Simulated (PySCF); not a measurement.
# C2H7BF2Si: core binding energies at several levels of theory, part 3 of 4

PySCF 2.14.0. Atoms count from 0. Earlier steps stand in the parts before.

### Step 8. X-ray photoelectron lines: SCAN, X2C

The job: settings as JSON, then the geometry in Å.

```
{"job": {"kind": "xps", "basis": "pcX-1"}, "charge": 0, "multiplicity": 1}
C     -0.977437    -1.124883    -0.553439
C     -0.522801     0.175015     0.116742
Si     1.149649    -0.044193     0.996348
B     -0.389887     1.383050    -0.848028
F     -0.387927     2.631568    -0.409166
F     -0.238798     1.225610    -2.153456
H     -0.281416    -1.427217    -1.350878
H     -1.969558    -1.013663    -1.018118
H     -1.041362    -1.957152     0.164327
H     -1.205911     0.475857     0.932157
H      1.051523    -1.183306     1.959077
H      2.214488    -0.354086    -0.006894
H      1.523609     1.199843     1.732433
```

Level: delta-SCF UKS SCAN, pcX-1 on the ionised atom, pcseg-1 elsewhere, spin-free X2C.

Log:

```text
ground state, core basis on atom 0 (C), 133 functions
  cycle   1  E = -595.08095715  |g| = 6.66e-01
  cycle   2  E = -594.97768492  |g| = 1.02e+00
  cycle   3  E = -595.16659535  |g| = 7.54e-02
  cycle   4  E = -595.16743752  |g| = 3.83e-02
  cycle   5  E = -595.16777712  |g| = 6.92e-03
  cycle   6  E = -595.16778705  |g| = 1.41e-03
  cycle   7  E = -595.16778855  |g| = 1.14e-03
  cycle   8  E = -595.16778657  |g| = 1.91e-04
  E(ground) = -595.19388337 Eh
hole in C 1s of atom 0
  cycle   1  E = -583.91656451  |g| = 1.50e+00
  cycle   2  E = -583.35602292  |g| = 1.72e+00
  cycle   3  E = -584.43101646  |g| = 3.23e-01
  cycle   4  E = -584.46710622  |g| = 1.26e-01
  cycle   5  E = -584.47124803  |g| = 6.19e-02
  cycle   6  E = -584.47248692  |g| = 1.03e-02
  cycle   7  E = -584.47252780  |g| = 5.44e-03
  cycle   8  E = -584.47254003  |g| = 2.38e-03
  cycle   9  E = -584.47254429  |g| = 6.99e-04
  cycle  10  E = -584.47254568  |g| = 2.44e-04
  E(ion) = -584.49808831 Eh   <S^2> = 0.7681   hole on atom = 1.000   binding energy = 291.047 eV
ground state, core basis on atom 1 (C), 133 functions
  cycle   1  E = -595.16730300  |g| = 4.55e-02
  cycle   2  E = -595.16697241  |g| = 5.65e-02
  cycle   3  E = -595.16776556  |g| = 4.47e-03
  cycle   4  E = -595.16776670  |g| = 3.90e-03
  cycle   5  E = -595.16776897  |g| = 6.83e-04
  cycle   6  E = -595.16776957  |g| = 9.22e-05
  E(ground) = -595.19413134 Eh
hole in C 1s of atom 1
  cycle   1  E = -583.92117606  |g| = 1.52e+00
  cycle   2  E = -583.15980807  |g| = 1.87e+00
  cycle   3  E = -584.43341648  |g| = 3.97e-01
  cycle   4  E = -584.47827213  |g| = 2.30e-01
  cycle   5  E = -584.49387601  |g| = 5.35e-02
  cycle   6  E = -584.49490020  |g| = 6.22e-03
  cycle   7  E = -584.49491939  |g| = 3.11e-03
  cycle   8  E = -584.49492723  |g| = 1.41e-03
  cycle   9  E = -584.49492792  |g| = 8.39e-04
  cycle  10  E = -584.49492797  |g| = 4.87e-04
  E(ion) = -584.52007894 Eh   <S^2> = 0.7670   hole on atom = 1.000   binding energy = 290.456 eV
ground state, core basis on atom 2 (Si), 145 functions
  cycle   1  E = -595.26496776  |g| = 1.83e-01
  cycle   2  E = -595.26474464  |g| = 5.29e-02
  cycle   3  E = -595.26449898  |g| = 5.73e-02
  cycle   4  E = -595.26532487  |g| = 9.01e-03
  cycle   5  E = -595.26533466  |g| = 3.21e-03
  cycle   6  E = -595.26533603  |g| = 1.52e-04
  E(ground) = -595.24952629 Eh
hole in Si 1s of atom 2
  cycle   1  E = -526.33307600  |g| = 4.35e+00
  cycle   2  E = -526.62049423  |g| = 2.02e+00
  cycle   3  E = -527.17322333  |g| = 6.07e-01
  cycle   4  E = -527.35936271  |g| = 2.26e-01
  cycle   5  E = -527.38687266  |g| = 7.02e-02
  cycle   6  E = -527.38885452  |g| = 2.85e-02
  cycle   7  E = -527.38912801  |g| = 1.42e-02
  cycle   8  E = -527.38919008  |g| = 4.33e-03
  cycle   9  E = -527.38919673  |g| = 9.20e-04
  cycle  10  E = -527.38919825  |g| = 2.58e-04
  E(ion) = -527.38205783 Eh   <S^2> = 0.7523   hole on atom = 1.000   binding energy = 1846.768 eV
hole in Si 2p of atom 2
  cycle   1  E = -590.98912807  |g| = 1.23e+00
  cycle   2  E = -590.94941508  |g| = 1.01e+00
  cycle   3  E = -591.28745913  |g| = 1.91e-01
  cycle   4  E = -591.30638088  |g| = 8.05e-02
  cycle   5  E = -591.30916504  |g| = 3.13e-02
  cycle   6  E = -591.30963072  |g| = 8.57e-03
  cycle   7  E = -591.30964929  |g| = 4.45e-03
  cycle   8  E = -591.30965617  |g| = 8.15e-04
  cycle   9  E = -591.30965653  |g| = 2.46e-04
  E(ion) = -591.30572284 Eh   <S^2> = 0.7523   hole on atom = 1.002   binding energy = 107.316 eV
  2p3/2 = 107.103 eV   2p1/2 = 107.723 eV
ground state, core basis on atom 3 (B), 133 functions
  cycle   1  E = -595.16661204  |g| = 3.66e-02
  cycle   2  E = -595.16668016  |g| = 2.66e-02
  cycle   3  E = -595.16692526  |g| = 5.73e-03
  cycle   4  E = -595.16693327  |g| = 2.16e-03
  cycle   5  E = -595.16693134  |g| = 6.36e-04
  cycle   6  E = -595.16693299  |g| = 1.71e-04
  E(ground) = -595.19512254 Eh
hole in B 1s of atom 3
  cycle   1  E = -587.46350851  |g| = 1.17e+00
  cycle   2  E = -585.50260030  |g| = 1.89e+00
  cycle   3  E = -587.67911229  |g| = 4.71e-01
  cycle   4  E = -587.83615517  |g| = 1.22e-01
  cycle   5  E = -587.84067376  |g| = 9.09e-02
  cycle   6  E = -587.84355681  |g| = 4.31e-02
  cycle   7  E = -587.84434765  |g| = 8.31e-03
  cycle   8  E = -587.84438807  |g| = 5.88e-03
  cycle   9  E = -587.84440854  |g| = 2.35e-03
  cycle  10  E = -587.84441488  |g| = 2.02e-03
  cycle  11  E = -587.84441651  |g| = 8.97e-04
  cycle  12  E = -587.84441816  |g| = 2.46e-04
  E(ion) = -587.87563918 Eh   <S^2> = 0.7877   hole on atom = 1.000   binding energy = 199.173 eV
ground state, core basis on atom 4 (F), 133 functions
  cycle   1  E = -595.16513731  |g| = 3.77e-02
  cycle   2  E = -595.16510506  |g| = 2.58e-02
  cycle   3  E = -595.16516351  |g| = 1.64e-02
  cycle   4  E = -595.16519804  |g| = 3.32e-03
  cycle   5  E = -595.16519945  |g| = 4.95e-04
  E(ground) = -595.19392003 Eh
hole in F 1s of atom 4
  cycle   1  E = -568.80454509  |g| = 2.57e+00
  cycle   2  E = -568.75142706  |g| = 2.07e+00
  cycle   3  E = -569.60682993  |g| = 4.17e-01
  cycle   4  E = -569.62187753  |g| = 3.60e-01
  cycle   5  E = -569.66899712  |g| = 4.38e-02
  cycle   6  E = -569.66936282  |g| = 2.81e-02
  cycle   7  E = -569.66977412  |g| = 2.44e-03
  cycle   8  E = -569.66977707  |g| = 1.52e-03
  cycle   9  E = -569.66977918  |g| = 2.80e-04
  E(ion) = -569.70580906 Eh   <S^2> = 0.7560   hole on atom = 1.000   binding energy = 693.567 eV
```

Wall time 40 s (1 thread of Arm Neoverse V1, shared host); peak memory 0.53 GiB.

The holes in one table. −ε is the ground-state orbital energy:

```csv
hole,stands for,environment,ΔSCF (eV; 2p as the shell's mean),−ε (eV),⟨S²⟩
C1s on C0,C0,methyl carbon,291.05,273.8,0.768
C1s on C1,C1,sp3 CH bonded to B and Si,290.46,273.7,0.767
Si1s on Si2,Si2,"silicon bonded to C, 3 H",1846.77,1793.6,0.752
Si2p on Si2,Si2,"silicon bonded to C, 3 H",107.31,96.4,0.752
B1s on B3,B3,"boron bonded to C, 2 F",199.17,182.7,0.788
F1s on F4,"F4, F5",fluorine bonded to B,693.57,666.8,0.756
```

Each hole run stands for the others of its class of like atoms.

With the spin-orbit splitting: Si2 2p3/2 107.10, 2p1/2 107.72 eV. The table gives each 2p level as the mean over the whole 2p shell (two parts 2p3/2, one part 2p1/2), which differs a little from the single hole in the log.

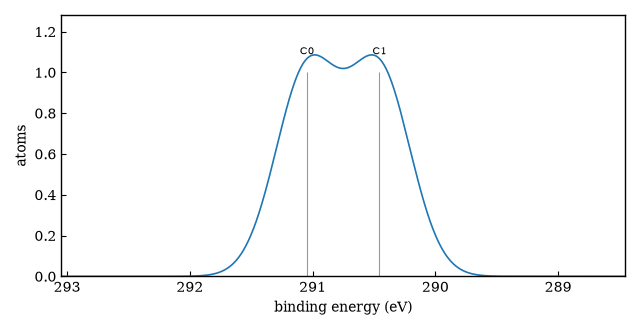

The C1s photoelectron lines, weighted by the number of atoms. Lines are broadened to a width of 0.60 eV (Gaussian).

### Step 9. Core holes by ΔSCF: SCAN, X2C

Same as in step 8 but for these lines:

```diff
@@ -1,2 +1,2 @@
-{"job": {"kind": "xps", "basis": "pcX-1"}, "charge": 0, "multiplicity": 1}
+{"job": {"kind": "xps", "basis": "def2-TZVP"}, "charge": 0, "multiplicity": 1}
 C     -0.977437    -1.124883    -0.553439
```

Level: delta-SCF UKS SCAN, def2-TZVP on the ionised atom, pcseg-1 elsewhere, spin-free X2C.

Log:

```text
ground state, core basis on atom 0 (C), 140 functions
  cycle   1  E = -595.09634506  |g| = 6.72e-01
  cycle   2  E = -594.98898166  |g| = 1.03e+00
  cycle   3  E = -595.18452774  |g| = 7.37e-02
  cycle   4  E = -595.18533507  |g| = 3.68e-02
  cycle   5  E = -595.18564443  |g| = 7.75e-03
  cycle   6  E = -595.18565876  |g| = 1.54e-03
  cycle   7  E = -595.18566127  |g| = 1.25e-03
  cycle   8  E = -595.18565942  |g| = 2.02e-04
  E(ground) = -595.21217714 Eh
hole in C 1s of atom 0
  cycle   1  E = -583.93283183  |g| = 1.47e+00
  cycle   2  E = -583.39841440  |g| = 1.59e+00
  cycle   3  E = -584.41881824  |g| = 3.62e-01
  cycle   4  E = -584.47065076  |g| = 1.27e-01
  cycle   5  E = -584.47529857  |g| = 5.19e-02
  cycle   6  E = -584.47619078  |g| = 1.08e-02
  cycle   7  E = -584.47624015  |g| = 5.42e-03
  cycle   8  E = -584.47625156  |g| = 2.53e-03
  cycle   9  E = -584.47625526  |g| = 6.88e-04
  cycle  10  E = -584.47625617  |g| = 3.05e-04
  E(ion) = -584.50182586 Eh   <S^2> = 0.7670   hole on atom = 1.000   binding energy = 291.444 eV
ground state, core basis on atom 1 (C), 140 functions
  cycle   1  E = -595.18717343  |g| = 2.15e-02
  cycle   2  E = -595.18713603  |g| = 2.42e-02
  cycle   3  E = -595.18728409  |g| = 2.81e-03
  cycle   4  E = -595.18728485  |g| = 1.39e-03
  cycle   5  E = -595.18728664  |g| = 5.80e-04
  cycle   6  E = -595.18728743  |g| = 7.48e-05
  E(ground) = -595.21401379 Eh
hole in C 1s of atom 1
  cycle   1  E = -583.93910894  |g| = 1.48e+00
  cycle   2  E = -583.19644132  |g| = 1.75e+00
  cycle   3  E = -584.41705646  |g| = 4.42e-01
  cycle   4  E = -584.48292201  |g| = 2.30e-01
  cycle   5  E = -584.49866817  |g| = 4.89e-02
  cycle   6  E = -584.49958915  |g| = 6.79e-03
  cycle   7  E = -584.49961479  |g| = 2.84e-03
  cycle   8  E = -584.49962216  |g| = 1.52e-03
  cycle   9  E = -584.49962274  |g| = 7.60e-04
  cycle  10  E = -584.49962223  |g| = 4.91e-04
  E(ion) = -584.52482495 Eh   <S^2> = 0.7662   hole on atom = 1.000   binding energy = 290.868 eV
ground state, core basis on atom 2 (Si), 142 functions
  cycle   1  E = -595.21195380  |g| = 4.02e-02
  cycle   2  E = -595.21195168  |g| = 2.89e-02
  cycle   3  E = -595.21206833  |g| = 9.06e-03
  cycle   4  E = -595.21208732  |g| = 1.67e-03
  cycle   5  E = -595.21208884  |g| = 5.71e-04
  cycle   6  E = -595.21208805  |g| = 1.36e-04
  E(ground) = -595.19714880 Eh
hole in Si 1s of atom 2
  cycle   1  E = -526.26057898  |g| = 2.95e+00
  cycle   2  E = -526.48200461  |g| = 1.60e+00
  cycle   3  E = -527.02357335  |g| = 5.07e-01
  cycle   4  E = -527.18369714  |g| = 1.53e-01
  cycle   5  E = -527.19487611  |g| = 6.16e-02
  cycle   6  E = -527.19674644  |g| = 1.51e-02
  cycle   7  E = -527.19681080  |g| = 8.52e-03
  cycle   8  E = -527.19683475  |g| = 2.28e-03
  cycle   9  E = -527.19683632  |g| = 4.96e-04
  E(ion) = -527.19022067 Eh   <S^2> = 0.7522   hole on atom = 1.000   binding energy = 1850.563 eV
hole in Si 2p of atom 2
  cycle   1  E = -590.93440230  |g| = 1.18e+00
  cycle   2  E = -590.88116656  |g| = 9.36e-01
  cycle   3  E = -591.21838201  |g| = 2.27e-01
  cycle   4  E = -591.24805521  |g| = 7.48e-02
  cycle   5  E = -591.25038141  |g| = 3.23e-02
  cycle   6  E = -591.25088978  |g| = 9.43e-03
  cycle   7  E = -591.25091741  |g| = 3.21e-03
  cycle   8  E = -591.25092118  |g| = 7.77e-04
  cycle   9  E = -591.25092087  |g| = 2.90e-04
  E(ion) = -591.24925578 Eh   <S^2> = 0.7518   hole on atom = 1.003   binding energy = 107.428 eV
  2p3/2 = 107.227 eV   2p1/2 = 107.838 eV
ground state, core basis on atom 3 (B), 140 functions
  cycle   1  E = -595.18924779  |g| = 4.48e-02
  cycle   2  E = -595.18904843  |g| = 5.70e-02
  cycle   3  E = -595.18961073  |g| = 1.10e-02
  cycle   4  E = -595.18963025  |g| = 2.41e-03
  cycle   5  E = -595.18962951  |g| = 8.70e-04
  cycle   6  E = -595.18963181  |g| = 2.15e-04
  E(ground) = -595.21786345 Eh
hole in B 1s of atom 3
  cycle   1  E = -587.48664867  |g| = 1.15e+00
  cycle   2  E = -585.55575877  |g| = 1.78e+00
  cycle   3  E = -587.66201135  |g| = 5.16e-01
  cycle   4  E = -587.85149499  |g| = 1.10e-01
  cycle   5  E = -587.85618451  |g| = 7.05e-02
  cycle   6  E = -587.85783689  |g| = 3.92e-02
  cycle   7  E = -587.85840344  |g| = 8.82e-03
  cycle   8  E = -587.85844605  |g| = 5.15e-03
  cycle   9  E = -587.85846616  |g| = 2.01e-03
  cycle  10  E = -587.85847214  |g| = 1.59e-03
  cycle  11  E = -587.85847501  |g| = 1.05e-03
  cycle  12  E = -587.85847434  |g| = 2.48e-04
  E(ion) = -587.89031910 Eh   <S^2> = 0.7794   hole on atom = 1.000   binding energy = 199.393 eV
ground state, core basis on atom 4 (F), 140 functions
  cycle   1  E = -595.22450270  |g| = 7.17e-02
  cycle   2  E = -595.22311983  |g| = 1.18e-01
  cycle   3  E = -595.22504289  |g| = 1.12e-02
  cycle   4  E = -595.22506085  |g| = 3.14e-03
  cycle   5  E = -595.22506410  |g| = 6.50e-04
  cycle   6  E = -595.22506202  |g| = 1.57e-04
  E(ground) = -595.25377653 Eh
hole in F 1s of atom 4
  cycle   1  E = -568.85765015  |g| = 2.46e+00
  cycle   2  E = -568.83723226  |g| = 1.84e+00
  cycle   3  E = -569.63477788  |g| = 4.52e-01
  cycle   4  E = -569.66759172  |g| = 3.44e-01
  cycle   5  E = -569.71012450  |g| = 4.70e-02
  cycle   6  E = -569.71052870  |g| = 2.99e-02
  cycle   7  E = -569.71098922  |g| = 2.47e-03
  cycle   8  E = -569.71099152  |g| = 1.62e-03
  cycle   9  E = -569.71099320  |g| = 3.14e-04
  E(ion) = -569.74776612 Eh   <S^2> = 0.7558   hole on atom = 1.000   binding energy = 694.054 eV
```

It took 45 s on 1 thread of Arm Neoverse V1, shared host; peak memory 0.53 GiB.

The holes in one table. −ε is the ground-state orbital energy:

```csv
hole,stands for,environment,ΔSCF (eV; 2p as the shell's mean),−ε (eV),⟨S²⟩
C1s on C0,C0,methyl carbon,291.44,273.8,0.767
C1s on C1,C1,sp3 CH bonded to B and Si,290.87,273.7,0.766
Si1s on Si2,Si2,"silicon bonded to C, 3 H",1850.56,1794.5,0.752
Si2p on Si2,Si2,"silicon bonded to C, 3 H",107.43,96.5,0.752
B1s on B3,B3,"boron bonded to C, 2 F",199.39,182.7,0.779
F1s on F4,"F4, F5",fluorine bonded to B,694.05,667.1,0.756
```

Each hole run stands for the others of its class of like atoms.

With the spin-orbit splitting: Si2 2p3/2 107.23, 2p1/2 107.84 eV. The table gives each 2p level as the mean over the whole 2p shell (two parts 2p3/2, one part 2p1/2), which differs a little from the single hole in the log.

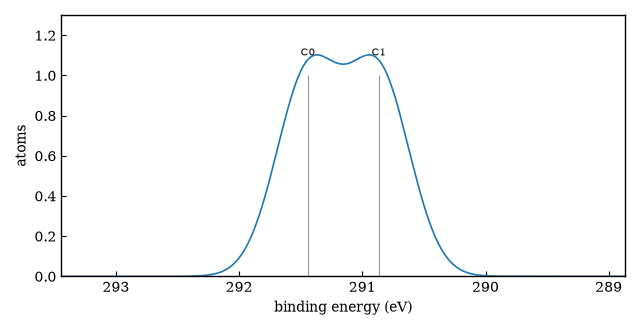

The C1s photoelectron lines, weighted by the number of atoms. Lines are broadened to a width of 0.60 eV (Gaussian).

[end of part 3 of 4]
